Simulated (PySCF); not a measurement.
**NMR shielding calculation, with input and output: C3H9As**

- system: C3H9As (trimethylarsine), SMILES C[As](C)C
- method: GIAO PBE0/pcSseg-1 NMR shielding, non-relativistic, gas phase (PySCF 2.14.0)

The geometry comes from this level: GFN2-xTB, MD frame at 425 fs, 300 K. It belongs to a series of runs on one base structure; here: MD frame at 425 fs, 300 K. Figures and captions count atoms from 1; the log counts them from 0 in places.

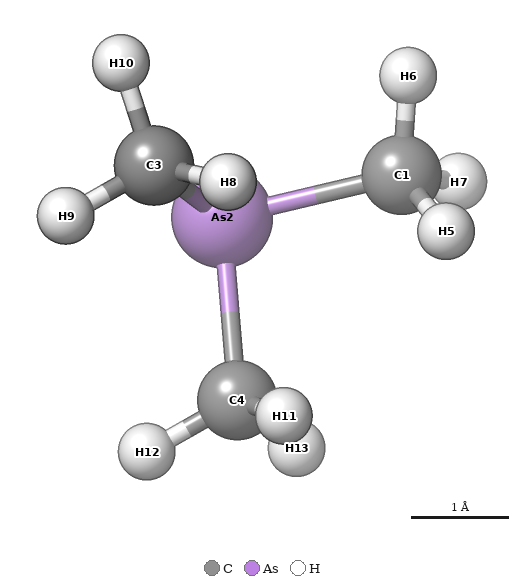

The structure as given in the input (ball-and-stick view, seen at a tilt; atoms are numbered from 1 in the order of the input).

### Input
```
{"job": {"kind": "nmr", "xc": "PBE0", "basis": "pcSseg-1", "pop": false}, "charge": 0, "multiplicity": 1}
C     -0.553700     1.713900     0.438600
As    -0.416500    -0.006700     1.341800
C      0.585000    -0.909700    -0.051900
C     -2.155900    -0.679800     0.717100
H     -1.123300     1.700900    -0.494200
H      0.400100     2.111500     0.362300
H     -0.952700     2.456600     1.112200
H      0.291300    -0.482600    -0.996700
H      0.439300    -1.986200    -0.050500
H      1.701100    -0.858100     0.028900
H     -2.319600    -0.555600    -0.319400
H     -2.352800    -1.700600     1.012600
H     -2.937600    -0.107200     1.213700
```

The first line tells a small driver script what to run in PySCF; the rest is the geometry in Å.

Hardware: 1 CPU thread, shared host.

Run as:
```bash
OMP_NUM_THREADS=1 python <driver script> task.json out
```

### Output
```
coarse grid: 45120 points
cycle   1  E = -2354.8596353370  dE = -7.051e-01  |g| = 8.109e-01  |ddm| = 3.204e+00
cycle   2  E = -2354.8352965732  dE =  2.434e-02  |g| = 7.482e-01  |ddm| = 8.750e-01
cycle   3  E = -2354.9227765969  dE = -8.748e-02  |g| = 1.148e-01  |ddm| = 5.892e-01
cycle   4  E = -2354.9259219037  dE = -3.145e-03  |g| = 1.923e-02  |ddm| = 1.358e-01
cycle   5  E = -2354.9260284572  dE = -1.066e-04  |g| = 2.186e-03  |ddm| = 2.311e-02
cycle   6  E = -2354.9260291822  dE = -7.250e-07  |g| = 1.380e-03  |ddm| = 3.114e-03
final grid: 95048 points
cycle   7  E = -2354.9259983376  dE =  4.083e-07  |g| = 1.924e-03  |ddm| = 3.363e-03
cycle   8  E = -2354.9259974532  dE =  8.843e-07  |g| = 2.647e-03  |ddm| = 3.983e-03
cycle   9  E = -2354.9259993470  dE = -1.894e-06  |g| = 4.277e-05  |ddm| = 2.279e-03
cycle  10  E = -2354.9259993475  dE = -5.716e-10  |g| = 1.162e-05  |ddm| = 6.762e-05
```

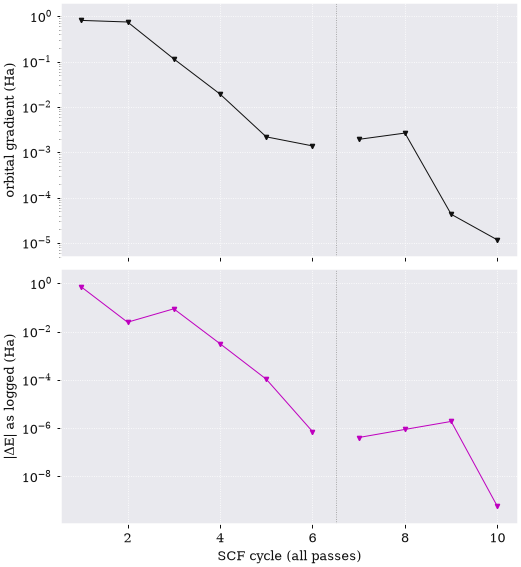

Convergence of the self-consistent field: orbital gradient and size of the energy change against the SCF cycle. The dotted line marks the change from a coarse to the final integration grid. The first 6 cycles use a coarse grid, the final grid takes over at cycle 7, and the field converges after 10 cycles in all.

```
converged SCF energy = -2354.9259993475

GIAO shielding tensors (ppm)
atom      isotropic    diamagn.    paramagn.     s11        s22        s33       span
  0 C      176.386     247.772     -71.387    158.884    168.761    201.512     42.629
  1 As    1505.452    2872.731   -1367.279   1428.464   1527.439   1560.453    131.990
  2 C      172.275     249.657     -77.382    157.056    166.966    192.804     35.747
  3 C      173.076     246.327     -73.251    158.916    165.744    194.567     35.651
  4 H       31.059      30.245       0.814     26.198     28.583     38.396     12.197
  5 H       32.145      32.200      -0.055     26.768     29.093     40.574     13.806
  6 H       31.038      29.481       1.557     25.734     27.635     39.744     14.011
  7 H       31.134      32.272      -1.138     25.989     29.371     38.041     12.052
  8 H       30.964      30.821       0.144     25.588     28.257     39.047     13.459
  9 H       30.076      29.787       0.289     25.253     26.430     38.545     13.292
 10 H       31.980      31.379       0.601     27.617     29.608     38.715     11.097
 11 H       31.095      29.208       1.888     26.022     27.387     39.877     13.855
 12 H       30.987      28.851       2.136     25.893     27.712     39.356     13.463
```

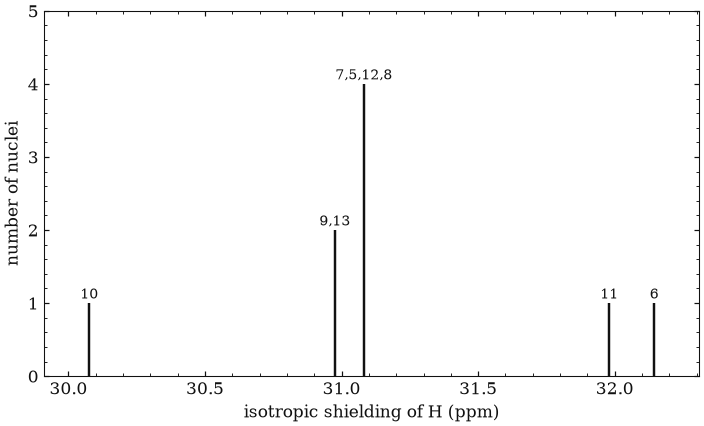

Isotropic shieldings of the hydrogen nuclei in this fixed geometry, labelled by atom number; shielding grows to the right, so chemical shift grows to the left. The least shielded is H10 (30.1 ppm), the most shielded H6 (32.1 ppm).

### Summary

```json
{"quantity": "outcome", "value": "converged"}
{"quantity": "total energy", "value": "−2354.925999 hartree"}
{"quantity": "HOMO", "value": "−6.62 eV"}
{"quantity": "LUMO", "value": "1.21 eV"}
{"quantity": "dipole moment", "value": "0.98 D"}
{"quantity": "isotropic shielding, C", "value": "172.3 to 176.4 ppm"}
{"quantity": "isotropic shielding, As", "value": "1505.5 ppm"}
{"quantity": "isotropic shielding, H", "value": "30.1 to 32.1 ppm"}
{"quantity": "wall time", "value": "33 s"}
{"quantity": "peak memory", "value": "0.76 GiB"}
```

### Remarks

Spin–orbit coupling is left out, which matters for the heavy atoms.

Hardware: one thread of Intel Xeon at 2.5 GHz. The machine was shared with other jobs.
